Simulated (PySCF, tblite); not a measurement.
# COS: changes of charge

What do calculations give for the changes of charge of COS (`O=C=S`)?

Computed with tblite 0.8.0 and PySCF 2.14.0 and routines of our own; the level stands in each step. Atoms count from 0.

## (1) The starting structure

3 atoms, charge 0, multiplicity 1; geometry from: start built from the parent or by distance geometry.

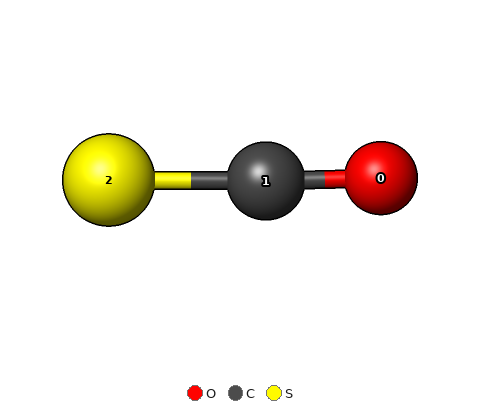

The starting geometry (oxygen red, carbon dark grey, sulfur yellow).

## (2) Optimising the geometry with GFN2-xTB

What the job is given:

```
{"job": {"kind": "relax", "xc": "GFN2-xTB", "basis": "xTB"}, "charge": 0, "multiplicity": 1}
O     -1.351300     0.115500    -0.005300
C     -0.140000     0.105500    -0.023000
S      1.514200     0.084300     0.003200
```

On the command line:

```sh
$ OMP_NUM_THREADS=1 python redox_run.py task.json out
```

The driver reads the jobs from task.json and runs them one after another.

Output:

```text
step      E/eV     max force
  0    -256.75186    5.327
  1    -257.13534    5.085
  2    -256.94087    8.704
  3    -257.22883    0.867
  4    -257.23628    0.351
  5    -257.23690    0.066
  6    -257.23697    0.056
  7    -257.23717    0.003
```

The steps of the relaxation: (the energy doesn't fall at every step)

```csv
step,energy from step 0 (eV),largest force (eV/Å)
0,0.0000,5.3266
1,-0.3835,5.0854
2,-0.1890,8.7045
3,-0.4770,0.8672
4,-0.4844,0.3513
5,-0.4850,0.0663
6,-0.4851,0.0559
7,-0.4853,0.0030
```

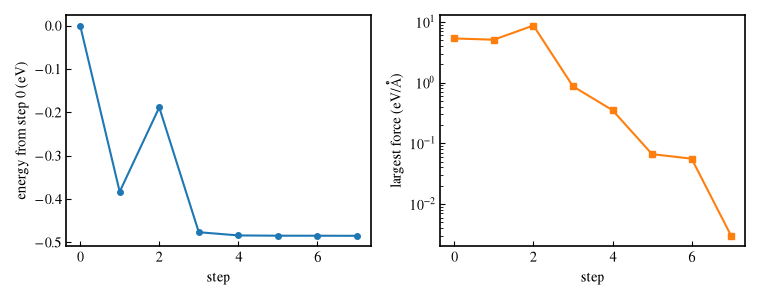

Energy and largest force along the relaxation.

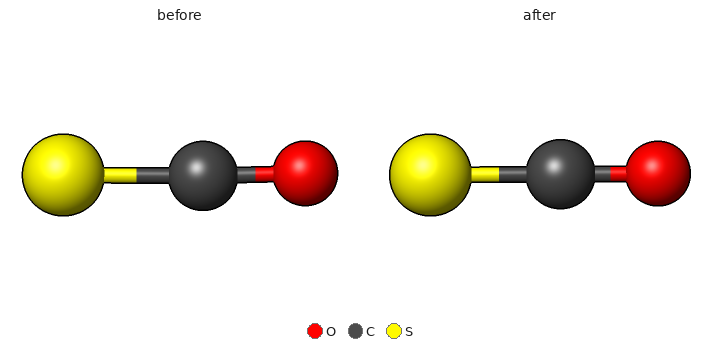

Before and after, at one scale.

Close pairs (by a distance rule), those that changed most:

```csv
bond,before (Å),after (Å),change (Å)
C1–S2,1.655,1.539,-0.116
O0–C1,1.211,1.154,-0.057
```

The next job starts from the end point, and lists it.

## (3) Infrared spectrum with GFN2-xTB

What the job is given:

```
{"job": {"kind": "ir", "xc": "GFN2-xTB", "basis": "xTB"}, "charge": 0, "multiplicity": 1}
O     -1.274504     0.115830    -0.012991
C     -0.120506     0.103181    -0.008827
S      1.417972     0.086319    -0.003288
```

Output:

```text
mode    cm-1     km/mol
  1     430.0     22.77
  2     430.0     22.78
  3     952.3      1.08
  4    2197.6    936.61
ZPE 23.985  H(298)-E 34.255  G(298)-E -35.311 kJ/mol  S 233.33 J/(mol K)
```

Which atoms move in the most intense modes:

| cm⁻¹ | km/mol | atoms |
| --- | --- | --- |
| 430 | 22.8 | C1 76 %, O0 19 % |
| 430 | 22.8 | C1 76 %, O0 19 % |
| 952 | 1.1 | O0 45 %, S2 45 % |
| 2198 | 936.6 | C1 70 %, O0 28 % |

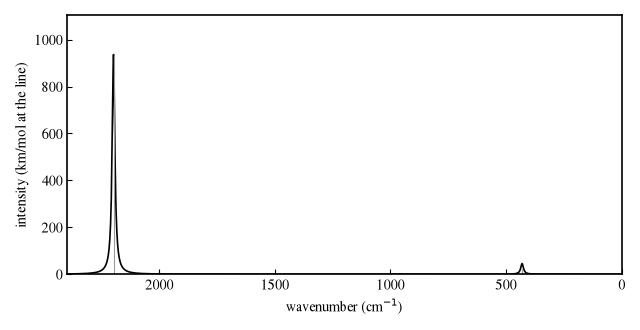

The infrared spectrum from these modes, unscaled. Lines are broadened to a width of 14 cm⁻¹ (Lorentzian).

## (4) Optimising the geometry at PBE0-D3(BJ)/ma-def2-SVP

What the job is given:

```
{"job": {"xc": "PBE0", "basis": "ma-def2-SVP", "d3": "d3bj", "grid": 1, "kind": "geom"}, "charge": 0, "multiplicity": 1}
O     -1.274504     0.115830    -0.012991
C     -0.120506     0.103181    -0.008827
S      1.417972     0.086319    -0.003288
```

Output:

```text
step   0  E = -511.07341583  max force = 0.028318
step   1  E = -511.07412519  max force = 0.003357
step   2  E = -511.07413023  max force = 0.000142
optimisation converged
```

Wall time 1.9 s (1 thread of Arm Neoverse V1, shared host).

The steps of the relaxation:

```csv
step,energy from step 0 (eV),largest force component (eV/Å)
0,0.0000,1.4562
1,-0.0193,0.1726
2,-0.0194,0.0073
```

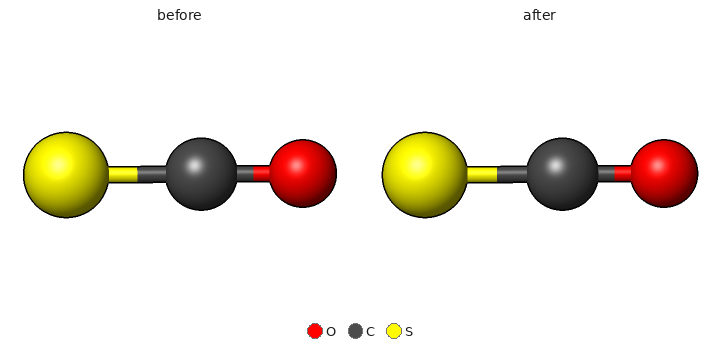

Before and after, at one scale.

Distances of close pairs at the start and the end, largest changes first:

```csv
bond,before (Å),after (Å),change (Å)
C1–S2,1.539,1.565,+0.027
O0–C1,1.154,1.156,+0.002
```

The next job starts from the end point, and lists it.

```
                         at the end point         value
  point group (found at 0.08 Å tolerance)         Cinfv
rotational constants (GHz, main isotopes)  6.082, 6.082
                        dipole moment (D)          0.71
```

## (5) Harmonic vibrations (COS): PBE0-D3(BJ)/ma-def2-SVP

What the job is given:

```
{"job": {"xc": "PBE0", "basis": "ma-def2-SVP", "d3": "d3bj", "grid": 2, "kind": "hessian"}, "charge": 0, "multiplicity": 1}
O     -1.285549     0.115590    -0.012459
C     -0.129637     0.103031    -0.008325
S      1.435466     0.086006    -0.002721
```

Output:

```text
coarse grid: 3800 points
cycle   1  E = -510.9473751404  dE =  5.078e-01  |g| = 5.854e-01  |ddm| = 2.605e+00
cycle   2  E = -510.6512292709  dE =  2.961e-01  |g| = 1.384e+00  |ddm| = 1.288e+00
cycle   3  E = -511.0079092021  dE = -3.567e-01  |g| = 1.681e-01  |ddm| = 9.404e-01
cycle   4  E = -511.0153839500  dE = -7.475e-03  |g| = 6.187e-02  |ddm| = 2.459e-01
cycle   5  E = -511.0164676462  dE = -1.084e-03  |g| = 7.423e-03  |ddm| = 6.675e-02
cycle   6  E = -511.0164816034  dE = -1.396e-05  |g| = 1.432e-03  |ddm| = 9.496e-03
cycle   7  E = -511.0164821252  dE = -5.217e-07  |g| = 8.241e-05  |ddm| = 1.545e-03
final grid: 34168 points
cycle   8  E = -511.0741171540  dE =  4.066e-06  |g| = 9.627e-03  |ddm| = 3.009e-02
cycle   9  E = -511.0740723383  dE =  4.482e-05  |g| = 1.813e-02  |ddm| = 1.883e-02
cycle  10  E = -511.0741344042  dE = -6.207e-05  |g| = 1.713e-03  |ddm| = 1.229e-02
cycle  11  E = -511.0741350880  dE = -6.838e-07  |g| = 6.504e-04  |ddm| = 2.344e-03
cycle  12  E = -511.0741352116  dE = -1.236e-07  |g| = 2.462e-05  |ddm| = 6.824e-04
cycle  13  E = -511.0741352118  dE = -1.208e-10  |g| = 4.156e-06  |ddm| = 2.377e-05
cycle  14  E = -511.0741352118  dE = -5.798e-12  |g| = 2.941e-07  |ddm| = 5.346e-06
converged SCF energy = -511.0741352118

mode    cm-1
  1     521.3
  2     521.3
  3     906.2
  4    2184.5
ZPE 24.723  H(298)-E 34.635  G(298)-E -34.386 kJ/mol  S 231.50 J/(mol K)
```

Run time: 7.5 s. Hardware: 1 thread of Arm Neoverse V1, shared host; peak memory 0.66 GiB.

Zero-point energy 24.72 kJ/mol (xTB gave 23.98).

## (6) Single point (COS): B3LYP-D3(BJ)/ma-def2-TZVP

Geometry: PBE0-D3(BJ)/ma-def2-SVP.

What the job is given:

```
{"job": {"kind": "sp", "xc": "B3LYP", "basis": "ma-def2-TZVP", "d3": "d3bj", "grid": 2}, "charge": 0, "multiplicity": 1}
O     -1.285549     0.115590    -0.012459
C     -0.129637     0.103031    -0.008325
S      1.435466     0.086006    -0.002721
```

Output:

```text
coarse grid: 3800 points
cycle   1  E = -511.5442010821  dE =  5.200e-01  |g| = 6.684e-01  |ddm| = 1.641e+00
cycle   2  E = -511.0676820770  dE =  4.765e-01  |g| = 1.723e+00  |ddm| = 1.078e+00
cycle   3  E = -511.6126989976  dE = -5.450e-01  |g| = 2.002e-01  |ddm| = 8.490e-01
cycle   4  E = -511.6209727735  dE = -8.274e-03  |g| = 1.186e-01  |ddm| = 2.312e-01
cycle   5  E = -511.6246429147  dE = -3.670e-03  |g| = 1.763e-02  |ddm| = 8.078e-02
cycle   6  E = -511.6247118358  dE = -6.892e-05  |g| = 4.889e-03  |ddm| = 1.662e-02
cycle   7  E = -511.6247184922  dE = -6.656e-06  |g| = 1.576e-04  |ddm| = 3.812e-03
final grid: 34168 points
cycle   8  E = -511.6231372522  dE = -8.005e-06  |g| = 3.710e-03  |ddm| = 2.042e-02
cycle   9  E = -511.6231292157  dE =  8.036e-06  |g| = 7.626e-03  |ddm| = 4.513e-03
cycle  10  E = -511.6231393516  dE = -1.014e-05  |g| = 8.377e-04  |ddm| = 3.391e-03
cycle  11  E = -511.6231394376  dE = -8.599e-08  |g| = 4.589e-04  |ddm| = 8.054e-04
cycle  12  E = -511.6231394986  dE = -6.103e-08  |g| = 4.702e-05  |ddm| = 3.597e-04
cycle  13  E = -511.6231394991  dE = -5.577e-10  |g| = 8.600e-06  |ddm| = 4.300e-05
converged SCF energy = -511.6231394991
```

Run time: 1.2 s. Hardware: 1 thread of Arm Neoverse V1, shared host.

## (7) Single point (COS+ (doublet)): B3LYP-D3(BJ)/ma-def2-TZVP

Geometry: PBE0-D3(BJ)/ma-def2-SVP, that of another charge or spin state.

What the job is given:

```
{"job": {"kind": "sp", "xc": "B3LYP", "basis": "ma-def2-TZVP", "d3": "d3bj", "grid": 2}, "charge": 1, "multiplicity": 2}
O     -1.285549     0.115590    -0.012459
C     -0.129637     0.103031    -0.008325
S      1.435466     0.086006    -0.002721
```

Output:

```text
final grid: 34168 points
cycle   1  E = -511.1906281373  dE = -1.751e-02  |g| = 1.911e-01  |ddm| = 4.397e-01
cycle   2  E = -511.1547488371  dE =  3.588e-02  |g| = 3.397e-01  |ddm| = 4.032e-01
cycle   3  E = -511.2041012149  dE = -4.935e-02  |g| = 1.095e-01  |ddm| = 2.396e-01
cycle   4  E = -511.2080119446  dE = -3.911e-03  |g| = 2.006e-02  |ddm| = 5.786e-02
cycle   5  E = -511.2081636446  dE = -1.517e-04  |g| = 7.969e-03  |ddm| = 1.504e-02
cycle   6  E = -511.2082072501  dE = -4.361e-05  |g| = 2.043e-03  |ddm| = 7.320e-03
cycle   7  E = -511.2082129316  dE = -5.681e-06  |g| = 6.303e-04  |ddm| = 3.065e-03
cycle   8  E = -511.2082138086  dE = -8.770e-07  |g| = 2.288e-04  |ddm| = 1.219e-03
cycle   9  E = -511.2082139550  dE = -1.464e-07  |g| = 1.032e-04  |ddm| = 6.033e-04
cycle  10  E = -511.2082139684  dE = -1.339e-08  |g| = 9.963e-06  |ddm| = 2.091e-04
cycle  11  E = -511.2082139685  dE = -1.794e-10  |g| = 2.458e-06  |ddm| = 2.259e-05
converged SCF energy = -511.2082139685
```

It took 2.3 s on 1 thread of Arm Neoverse V1, shared host.

## (8) Optimising the geometry with GFN2-xTB

This step treats COS+ (doublet), labelled `O=C=[S+]` (the label fixes atoms and charge, not where charge and spin sit).

What the job is given:

```
{"job": {"kind": "relax", "xc": "GFN2-xTB", "basis": "xTB"}, "charge": 1, "multiplicity": 2}
O     -1.269300     0.109500    -0.017700
C     -0.140400     0.111700    -0.031300
S      1.452900     0.078400     0.000500
```

Output:

```text
step      E/eV     max force
  0    -241.52255    0.325
  1    -241.52405    0.357
  2    -241.52422    0.387
  3    -241.52507    0.106
  4    -241.52541    0.086
  5    -241.52585    0.097
  6    -241.52592    0.038
  7    -241.52593    0.003
```

Step by step:

| step | energy from step 0 (eV) | largest force (eV/Å) |
| --- | --- | --- |
| 0 | 0.0000 | 0.3253 |
| 1 | -0.0015 | 0.3567 |
| 2 | -0.0017 | 0.3871 |
| 3 | -0.0025 | 0.1065 |
| 4 | -0.0029 | 0.0861 |
| 5 | -0.0033 | 0.0971 |
| 6 | -0.0034 | 0.0381 |
| 7 | -0.0034 | 0.0030 |

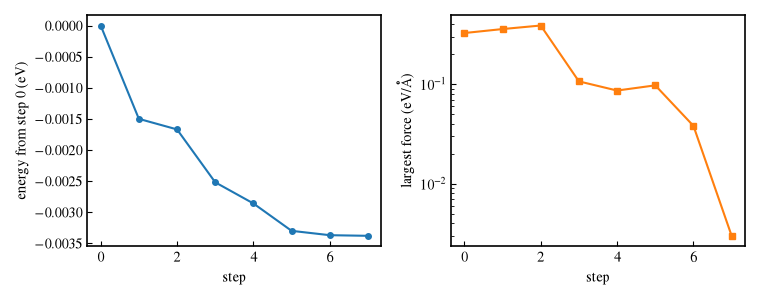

Energy and force, step by step.

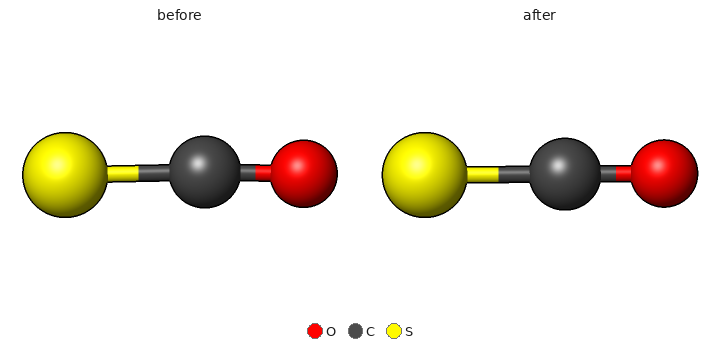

The geometry before (left) and after (right).

Close pairs (by a distance rule), those that changed most:

```csv
bond,before (Å),after (Å),change (Å)
C1–S2,1.594,1.601,+0.007
O0–C1,1.129,1.131,+0.002
```

The end geometry stands in the next job.

## (9) Harmonic vibrations with GFN2-xTB

What the job is given:

```
{"job": {"kind": "ir", "xc": "GFN2-xTB", "basis": "xTB"}, "charge": 1, "multiplicity": 2}
O     -1.273408     0.115382    -0.025980
C     -0.142298     0.101710    -0.017351
S      1.458948     0.082459    -0.005280
```

Output:

```text
mode    cm-1     km/mol
  1     404.0      6.79
  2     404.0      6.80
  3     811.6      0.00
  4    2161.5    686.97
ZPE 22.616  H(298)-E 33.094  G(298)-E -38.608 kJ/mol  S 240.49 J/(mol K)
```

Which atoms move in the most intense modes:

```csv
cm⁻¹,km/mol,atoms
404,6.8,"C1 76 %, O0 19 %"
404,6.8,"C1 76 %, O0 19 %"
2162,687.0,"C1 63 %, O0 36 %"
```

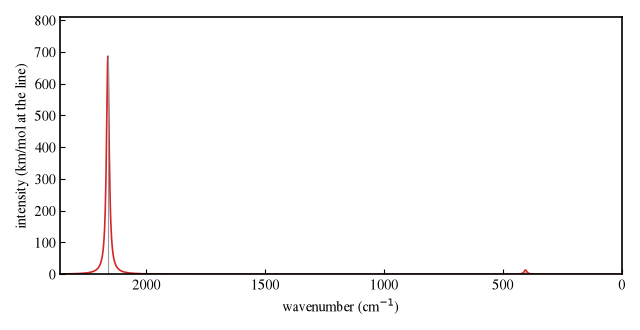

The infrared spectrum from these modes, unscaled. Lines are broadened to a width of 14 cm⁻¹ (Lorentzian).

## (10) Geometry optimisation at PBE0-D3(BJ)/ma-def2-SVP

This step treats COS+ (doublet), labelled `O=C=[S+]` (the label fixes atoms and charge, not where charge and spin sit).

What the job is given:

```
{"job": {"xc": "PBE0", "basis": "ma-def2-SVP", "d3": "d3bj", "grid": 1, "kind": "geom"}, "charge": 1, "multiplicity": 2}
O     -1.273408     0.115382    -0.025980
C     -0.142298     0.101710    -0.017351
S      1.458948     0.082459    -0.005280
```

Output:

```text
step   0  E = -510.65791468  max force = 0.020381
step   1  E = -510.65848714  max force = 0.003004
step   2  E = -510.65849419  max force = 0.000170
optimisation converged
```

Wall time 2.9 s (1 thread of Arm Neoverse V1, shared host).

Relaxation path:

```
step  energy from step 0 (eV)  largest force component (eV/Å)
   0                   0.0000                          1.0480
   1                  -0.0156                          0.1545
   2                  -0.0158                          0.0087
```

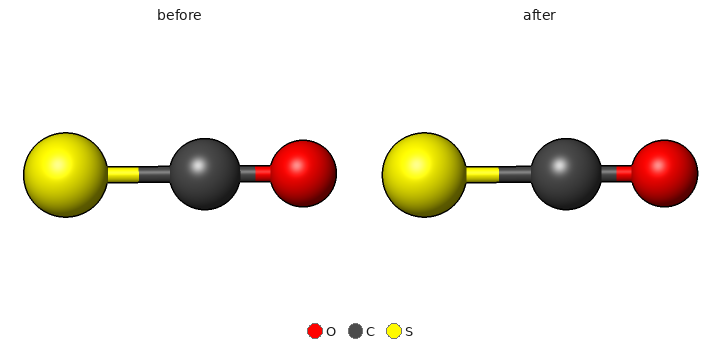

Before and after, at one scale.

Close pairs (by a distance rule), those that changed most:

```csv
bond,before (Å),after (Å),change (Å)
C1–S2,1.601,1.632,+0.031
O0–C1,1.131,1.130,-0.001
```

The final coordinates are the input of the step that follows.

```
                         at the end point         value
  point group (found at 0.08 Å tolerance)         Cinfv
rotational constants (GHz, main isotopes)  5.863, 5.863
                                     ⟨S²⟩         0.760
```

## (11) Harmonic vibrations (COS+ (doublet), O=C=[S+]): PBE0-D3(BJ)/ma-def2-SVP

What the job is given:

```
{"job": {"xc": "PBE0", "basis": "ma-def2-SVP", "d3": "d3bj", "grid": 2, "kind": "hessian"}, "charge": 1, "multiplicity": 2}
O     -1.283916     0.114734    -0.025304
C     -0.153994     0.101104    -0.016847
S      1.477937     0.081427    -0.004633
```

Output:

```text
coarse grid: 3800 points
cycle   1  E = -510.4841470314  dE =  9.346e-01  |g| = 4.735e-01  |ddm| = 1.833e+00
cycle   2  E = -509.9518760389  dE =  5.323e-01  |g| = 1.260e+00  |ddm| = 1.223e+00
cycle   3  E = -510.5949813812  dE = -6.431e-01  |g| = 9.401e-02  |ddm| = 8.515e-01
cycle   4  E = -510.5981891540  dE = -3.208e-03  |g| = 5.290e-02  |ddm| = 1.681e-01
cycle   5  E = -510.5998663728  dE = -1.677e-03  |g| = 1.364e-02  |ddm| = 8.312e-02
cycle   6  E = -510.6000103950  dE = -1.440e-04  |g| = 3.558e-03  |ddm| = 2.116e-02
cycle   7  E = -510.6000359082  dE = -2.551e-05  |g| = 1.247e-03  |ddm| = 9.089e-03
cycle   8  E = -510.6000410070  dE = -5.099e-06  |g| = 5.533e-04  |ddm| = 4.188e-03
final grid: 34168 points
cycle   9  E = -510.6584750311  dE =  5.531e-06  |g| = 7.504e-03  |ddm| = 2.014e-02
cycle  10  E = -510.6583929650  dE =  8.207e-05  |g| = 1.662e-02  |ddm| = 1.522e-02
cycle  11  E = -510.6584957818  dE = -1.028e-04  |g| = 1.440e-03  |ddm| = 1.059e-02
cycle  12  E = -510.6584970247  dE = -1.243e-06  |g| = 3.349e-04  |ddm| = 1.993e-03
cycle  13  E = -510.6584971289  dE = -1.042e-07  |g| = 1.476e-04  |ddm| = 4.702e-04
cycle  14  E = -510.6584971966  dE = -6.773e-08  |g| = 2.897e-05  |ddm| = 6.092e-04
cycle  15  E = -510.6584971986  dE = -1.959e-09  |g| = 8.949e-06  |ddm| = 1.032e-04
cycle  16  E = -510.6584971987  dE = -9.277e-11  |g| = 1.449e-06  |ddm| = 2.141e-05
converged SCF energy = -510.6584971987

mode    cm-1
  1     403.7
  2     454.7
  3     746.9
  4    2204.5
ZPE 22.788  H(298)-E 33.200  G(298)-E -38.425 kJ/mol  S 240.23 J/(mol K)
```

Run time: 14 s. Hardware: 1 thread of Arm Neoverse V1, shared host; peak memory 0.7 GiB.

Zero-point energy 22.79 kJ/mol (xTB gave 22.62).

## (12) Single point (COS): B3LYP-D3(BJ)/ma-def2-TZVP

Geometry: PBE0-D3(BJ)/ma-def2-SVP, that of another charge or spin state.

What the job is given:

```
{"job": {"kind": "sp", "xc": "B3LYP", "basis": "ma-def2-TZVP", "d3": "d3bj", "grid": 2}, "charge": 0, "multiplicity": 1}
O     -1.283916     0.114734    -0.025304
C     -0.153994     0.101104    -0.016847
S      1.477937     0.081427    -0.004633
```

Output:

```text
coarse grid: 3800 points
cycle   1  E = -511.5385663968  dE =  4.910e-01  |g| = 6.690e-01  |ddm| = 1.635e+00
cycle   2  E = -511.1603673324  dE =  3.782e-01  |g| = 1.596e+00  |ddm| = 9.937e-01
cycle   3  E = -511.6089999172  dE = -4.486e-01  |g| = 1.856e-01  |ddm| = 7.352e-01
cycle   4  E = -511.6163715334  dE = -7.372e-03  |g| = 1.103e-01  |ddm| = 2.188e-01
cycle   5  E = -511.6195360840  dE = -3.165e-03  |g| = 1.548e-02  |ddm| = 7.500e-02
cycle   6  E = -511.6195892836  dE = -5.320e-05  |g| = 4.438e-03  |ddm| = 1.446e-02
cycle   7  E = -511.6195948025  dE = -5.519e-06  |g| = 1.372e-04  |ddm| = 3.507e-03
final grid: 34168 points
cycle   8  E = -511.6186275204  dE = -8.490e-06  |g| = 3.924e-03  |ddm| = 2.041e-02
cycle   9  E = -511.6186189044  dE =  8.616e-06  |g| = 7.953e-03  |ddm| = 4.684e-03
cycle  10  E = -511.6186299250  dE = -1.102e-05  |g| = 7.207e-04  |ddm| = 3.480e-03
cycle  11  E = -511.6186299671  dE = -4.214e-08  |g| = 4.707e-04  |ddm| = 7.497e-04
cycle  12  E = -511.6186300308  dE = -6.364e-08  |g| = 5.847e-05  |ddm| = 3.771e-04
cycle  13  E = -511.6186300317  dE = -9.153e-10  |g| = 9.528e-06  |ddm| = 5.073e-05
converged SCF energy = -511.6186300317
```

It took 1.2 s on 1 thread of Arm Neoverse V1, shared host.

## (13) Single point (COS+ (doublet), O=C=[S+]): B3LYP-D3(BJ)/ma-def2-TZVP

Geometry: PBE0-D3(BJ)/ma-def2-SVP.

What the job is given:

```
{"job": {"kind": "sp", "xc": "B3LYP", "basis": "ma-def2-TZVP", "d3": "d3bj", "grid": 2}, "charge": 1, "multiplicity": 2}
O     -1.283916     0.114734    -0.025304
C     -0.153994     0.101104    -0.016847
S      1.477937     0.081427    -0.004633
```

Output:

```text
final grid: 34168 points
cycle   1  E = -511.1819131635  dE = -7.997e-03  |g| = 2.450e-01  |ddm| = 4.706e-01
cycle   2  E = -511.0928806057  dE =  8.903e-02  |g| = 5.166e-01  |ddm| = 5.163e-01
cycle   3  E = -511.2097557194  dE = -1.169e-01  |g| = 7.388e-02  |ddm| = 3.103e-01
cycle   4  E = -511.2112909962  dE = -1.535e-03  |g| = 2.062e-02  |ddm| = 5.476e-02
cycle   5  E = -511.2114107849  dE = -1.198e-04  |g| = 1.013e-02  |ddm| = 1.591e-02
cycle   6  E = -511.2114699842  dE = -5.920e-05  |g| = 1.598e-03  |ddm| = 8.248e-03
cycle   7  E = -511.2114728145  dE = -2.830e-06  |g| = 4.787e-04  |ddm| = 2.174e-03
cycle   8  E = -511.2114732441  dE = -4.296e-07  |g| = 1.857e-04  |ddm| = 7.760e-04
cycle   9  E = -511.2114733399  dE = -9.580e-08  |g| = 8.610e-05  |ddm| = 4.272e-04
cycle  10  E = -511.2114733528  dE = -1.289e-08  |g| = 9.984e-06  |ddm| = 1.999e-04
cycle  11  E = -511.2114733529  dE = -1.685e-10  |g| = 2.412e-06  |ddm| = 2.384e-05
converged SCF energy = -511.2114733529
```

It took 2.4 s on 1 thread of Arm Neoverse V1, shared host.

[end of part 1 of 4]
